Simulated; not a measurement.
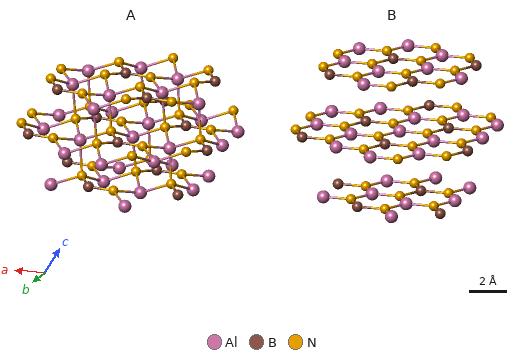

Two geometries of solid Al$_{2}$BN$_{3}$ (a generated structure, set up in Cm) (coarse preliminary run), drawn at one scale. One is the start of a relaxation, the other its converged end. Style: ball-and-stick. Shown: the atoms within 5.8 Å of the atom that moves most (axes of the conventional cell (2 times the calculation's cell)), from a free direction. Lengths and directions refer to the drawn axes.

All numbers below come from an electronic-structure code, DFT PBE, scalar-relativistic, plane waves, PAW. Set-up: plane-wave cutoff 420 eV; k-point mesh 4 × 4 × 6; occupations gaussian; smearing width 0.1 eV; no spin polarisation; cell and atoms relaxed; force threshold 0.04 eV/Å; at most 70 steps.

Which one is relaxed?

Structure A is the relaxed one. The energy falls by 1206 meV per atom in 14 accepted moves (16 points after the start). Largest force component: 12 eV/Å at the start, 0.014 eV/Å at the end. Pressure: 60.26 GPa at the start and 0.06 GPa at the end. The SCF was repeated twice at an unchanged geometry on a basis and grid sized afresh for the cell, which shifted the energy by 3.6 meV per atom at most. The largest moves relative to the cell, 0.38 Å, are those of Al atoms. By element the largest moves are Al 0.38 Å, N 0.36 Å, B 0.12 Å. The volume changes by −16.6 %, with a 4.696 → 5.071 Å (+8.0 %), b 8.134 → 8.663 Å (+6.5 %), c 3.976 → 3.113 Å (−21.7 %), β 113.2° → 121.6°. Among the contacts that change: Al–N 3.652 → 1.967 Å, Al–N 1.565 → 1.914 Å, Al–N 1.565 → 1.845 Å, B–N 1.565 → 1.416 Å. New near contacts form: Al–N (3.65 → 1.97 Å). Bond angles that change, for instance: Al–N–Al 120.0° → 100.5°, Al–N–Al 120.0° → 101.6°, N–Al–N 120.0° → 107.0°. The space group stays Cm (No. 8). The run took 40 s on 1 thread of Intel(R) Xeon(R) 6975P-C (Granite Rapids), with other jobs on the host, peak memory 0.4 GiB.
